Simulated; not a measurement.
C$_{2}$H: several calculations on one system

## 1. Relaxation

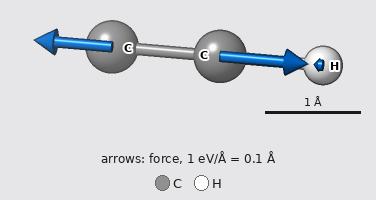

Starting geometry of C₂H (charge +1) with the computed forces as blue arrows. A ball-and-stick model, seen at a tilt.

The run was meant to prepare an end point of a later path (hydrogen shift) calculation, from a guessed geometry; whether the relaxed structure still is that end point isn't judged here.

The calculation used UKS BHLYP/def2-SVP. Set-up: collinear spin; force threshold 0.02 eV/Å; at most 50 steps.

### What follows when this structure is relaxed?

It isn't relaxed: the largest force vector, on a C atom, is 9.64 eV/Å. The atoms end up moving mostly along the starting forces (cosine between the two patterns 0.97). The largest move after the best rigid fit is that of a C atom, 0.040 Å. By element the largest moves are C 0.040 Å, H 0.006 Å. Among the contacts that change: C–C 1.174 → 1.248 Å, C–H 1.118 → 1.090 Å. The energy falls by 7.18 kcal/mol in 3 geometry steps. Largest force component: 9 eV/Å at the start, 0.00073 eV/Å at the end. Cost: 13 s on 1 thread of Intel(R) Xeon(R) 6975P-C (Granite Rapids) (shared host), peak memory 0.1 GiB.

## 2. Relaxation

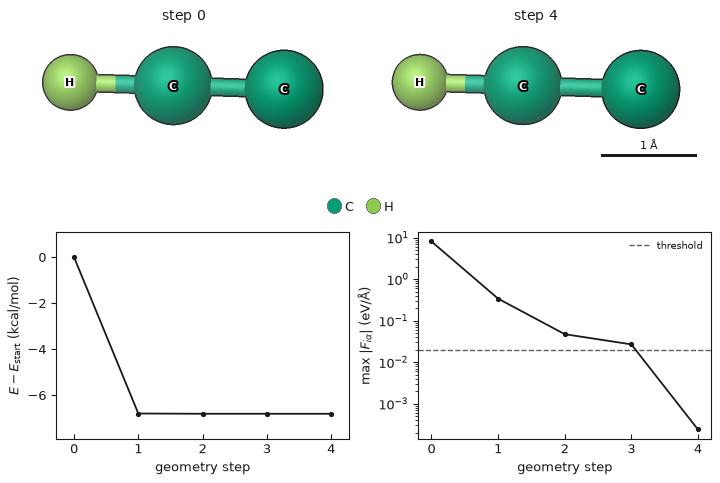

First and last geometry of a relaxation of C2H (charge +1), with the history of the run. The picture is a ball-and-stick view, seen from a free direction.

The run was meant to prepare an end point of a later path (hydrogen shift) calculation, from a guessed geometry; whether the relaxed structure still is that end point isn't judged here.

These are results of UKS BHLYP/def2-SVP, not measurements. (collinear spin; force threshold 0.02 eV/Å; at most 50 steps)

**What do the curves and the structures tell?**

It converged. The largest move after the best rigid fit is that of a C atom, 0.049 Å. Largest moves by element: C 0.049 Å, H 0.025 Å. Near-neighbour distances that change, for instance: C–C 1.174 → 1.248 Å. Over 4 geometry steps the energy falls by 6.80 kcal/mol. Largest force component: 8.1 eV/Å at the start, 0.00024 eV/Å at the end. The run took 14 s on 1 thread of Intel(R) Xeon(R) 6975P-C (Granite Rapids), on a shared host, peak memory 0.1 GiB.

## 3. Path

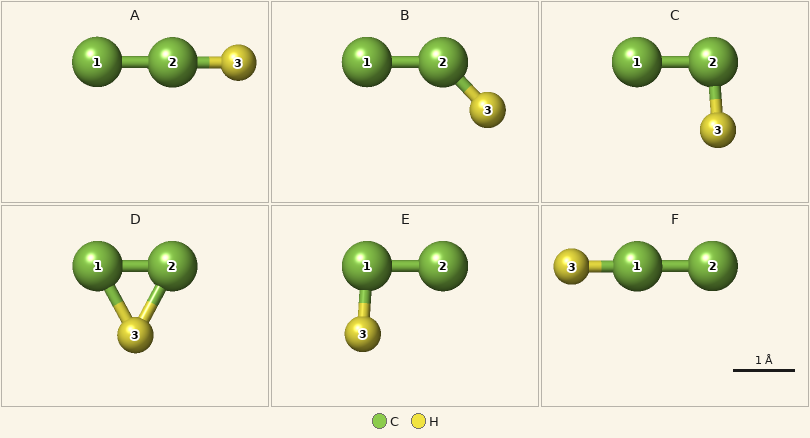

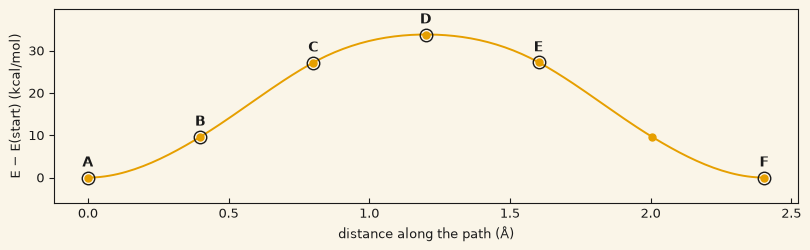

A nudged-elastic-band calculation for C2H (charge +1). Images are numbered from 0 (start) to 6 (end). Frames A to F are images 0, 1, 2, 3, 4, 6. The picture is a ball-and-stick view, seen face on.

Method: UKS BHLYP/def2-SVP.

Input file:
```yaml
crystal:
  periodic: [false, false, false]
  atoms:
    - { symbol: C, position_ang: [0.410103, -1.117388, 0.107002] }
    - { symbol: C, position_ang: [-0.018169, 0.049169, -0.004766] }
    - { symbol: H, position_ang: [-0.391944, 1.068219, -0.102226] }
total_charge: 1
magnetization:
  spin_polarized: true
basis:
  gaussian: { orbitals: def2-SVP }
hamiltonian:
  xc: { name: BHLYP }
neb:
  order_check: false
  images: 5
  f_tol: 0.05
  max_iterations: 60
  final_atoms:
    - { symbol: C, position_ang: [-0.01801045, 0.04923833, -0.00467873] }
    - { symbol: C, position_ang: [0.4097615, -1.11753281, 0.10681444] }
    - { symbol: H, position_ang: [-0.39176105, 1.06829448, -0.10212571] }
  initial_path:
    images:
      - { positions_ang: [[0.410103, -1.117388, 0.107002], [-0.018169, 0.049169, -0.004766], [-0.391944, 1.068219, -0.102226]] }
      - { positions_ang: [[0.43705116, -0.9050893, 0.14019609], [-0.19599167, -0.07914734, -0.10727556], [-0.24106949, 0.98423664, -0.03291053]] }
      - { positions_ang: [[0.46399933, -0.6927906, 0.17339019], [-0.37381434, -0.20746368, -0.20978512], [-0.09019499, 0.90025428, 0.03640493]] }
      - { positions_ang: [[0.49094749, -0.4804919, 0.20658428], [-0.55163702, -0.33578002, -0.31229468], [0.06067952, 0.81627192, 0.1057204]] }
      - { positions_ang: [[0.32129485, -0.30391515, 0.13616328], [-0.23117084, -0.59636428, -0.17259164], [-0.090134, 0.90027944, 0.03643836]] }
      - { positions_ang: [[0.1516422, -0.12733841, 0.06574227], [0.08929533, -0.85694855, -0.0328886], [-0.24094753, 0.98428696, -0.03284368]] }
      - { positions_ang: [[-0.01801045, 0.04923833, -0.00467873], [0.4097615, -1.11753281, 0.10681444], [-0.39176105, 1.06829448, -0.10212571]] }
```

Launched with:
```bash
dft run input.yaml --threads 1 --pin off --max-ram 2048MiB --backend cpu --events-out ev --progress --plain --runs-dir out
```

Question: Describe the mechanism and the energy profile.

Answer: The two ends have the same energy, and the highest point, image 3, lies 33.8 kcal/mol above the start. A hydrogen atom shifts from one atom to another. Breaking: C2–H3 (1.09 → 1.30 at the top → 2.34 Å). Forming: C1–H3 (2.34 → 1.30 at the top → 1.09 Å). The band converged in 8 iterations, with a climbing image at the top. At the top, the vibrational analysis gives one imaginary mode (428i cm⁻¹), as a transition state must have.

Cost: 30 s on 1 thread of Intel(R) Xeon(R) 6975P-C (Granite Rapids) (shared host), peak memory 0.1 GiB.
